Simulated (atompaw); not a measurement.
Tl: pseudopotential generation

- system: thallium (Tl, Z = 81), core [Xe] 4f14 5d10, reference valence 6s2 6p0 (an ion of charge +1), valence charge 3.
- method: PAW (atompaw) potential, PBE, scalar-relativistic, made with atompaw 4.2.0.5

The input:
```
Tl 81
GGA-PBE scalarrelativistic loggrid 2001 logderivrange -3 5 201
6 6 5 4 0 0
6 1 0
0 0 0
c
c
c
c
c
v
c
c
c
c
v
c
c
c
c
1
2.85 2.20 2.25 2.55
y
2.4
n
y
-0.1
n
custom polynom vanderbiltortho sinc
2 0 troulliermartins
2.85
1.80
2.85
2.85
```

The lines that ask for output files, and the closing END, are left off the end of the input.

Hardware: 1 CPU thread, shared host.

Command:
```bash
atompaw < Tl.input > Tl.log
```

Log:
```
 Completed calculations for Tl (AE)

 Exchange-correlation type: GGA, Perdew-Burke-Ernzerhof

 Radial integration grid is logarithmic
 r0 =   8.4913029E-05 h =   6.8779554E-03   n =      2001 rmax =   8.0000000E+01

 Scalar relativistic calculation

 AEatom converged in  35 iterations
   nz     =  81.00
   delta  =       9.111615466971E-15

 All Electron Orbital energies:
  n  l      occupancy      energy
  1  0      2.0000000E+00 -6.2948709E+03
  2  0      2.0000000E+00 -1.1212118E+03
  3  0      2.0000000E+00 -2.6803160E+02
  4  0      2.0000000E+00 -6.0239377E+01
  5  0      2.0000000E+00 -1.0163503E+01
  6  0      2.0000000E+00 -1.1987025E+00
  2  1      6.0000000E+00 -9.6421074E+02
  3  1      6.0000000E+00 -2.2285569E+02
  4  1      6.0000000E+00 -4.5434940E+01
  5  1      6.0000000E+00 -6.1289790E+00
  6  1      0.0000000E+00 -6.0194831E-01
  3  2      1.0000000E+01 -1.7611180E+02
  4  2      1.0000000E+01 -2.8098542E+01
  5  2      1.0000000E+01 -1.6724673E+00
  4  3      1.4000000E+01 -8.9155645E+00

 Total energy
   Total                    :   -40491.51261545716261

 ---
 Completed calculations for Tl (SC)

 Exchange-correlation type: GGA, Perdew-Burke-Ernzerhof

 Radial integration grid is logarithmic
 r0 =   8.4913029E-05 h =   6.8779554E-03   n =      2001 rmax =   8.0000000E+01

 Scalar relativistic calculation

 SCatom converged in   2 iterations
   nz     =  81.00
   delta  =       4.960238802981E-17

 Valence Electron Orbital energies:
  n  l      occupancy      energy
   6  0      2.0000000E+00 -1.1987025E+00
   6  1      0.0000000E+00 -6.0194831E-01

 Total energy
   Total                    :   -40491.51261545728630
   Valence                  :     -758.20745558955900

 PAW parameters:
       lmax =            1
         rc =    2.8664309421557275
        irc =         1517
   rc_shape =    2.2071377266959438
    rc_vloc =    2.2531543811121026
    rc_core =    2.5501157909759300
   Vloc: Norm-conserving Troullier-Martins with l= 2;e=   0.0000E+00
   Projector type: polynomial pseudization + Vanderbilt ortho.
   Sinc^2 compensation charge shape zeroed at   2.2071E+00

 Number of basis functions     4
 No.   n  nodes  l      Energy         Cp coeff         Occ
  1    6    5    0   -0.1198703E+01  0.2445143E+00  0.2000000E+01
  2  999    6    0    0.2400000E+01  0.2085770E+00  0.0000000E+00
  3    6    4    1   -0.6019483E+00 -0.2897251E+03  0.0000000E+00
  4  999    5    1   -0.1000000E+00 -0.4628278E+02  0.0000000E+00

 Eigenvalues of overlap operator (in the basis of projectors):
    1       -1.07635030E+01
    2       -9.54811053E+00
    3        2.61335701E+00
    4        6.70497930E+02

The overlap operator has at least one negative eigenvalue!
It might be not positive definite...
Program is stopping.
This probably means that your projectors are too similar
or that your PAW basis is incomplete.
Advice: try to change your input parameters (f.i. : reference energies).
```

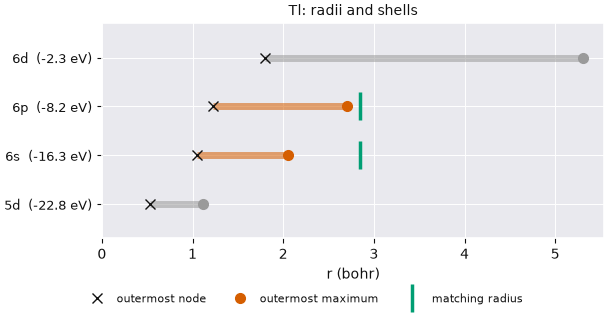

**Figure 1.** Outer shells of the all-electron reference atom: each bar runs from the outermost node (or the nucleus) to the outermost maximum of u(r); the tick is the radius chosen for the pseudo-wave. Shells without a tick have no pseudo-wave of their own. Levels, nodes and maxima are from ld1.x, scalar-relativistic.

- Radii against the shells: 6s: 2.85 bohr, outside the maximum; 6p: 2.85 bohr, outside the maximum.

Outcome:

| quantity | value |
| --- | --- |
| outcome | ended with an error |
| wall time | 12 s |

What went wrong:

The generator stopped with the message “atompaw: The overlap operator has at least one negative eigenvalue!”. In words: the overlap operator built from these waves and projectors is not positive definite.
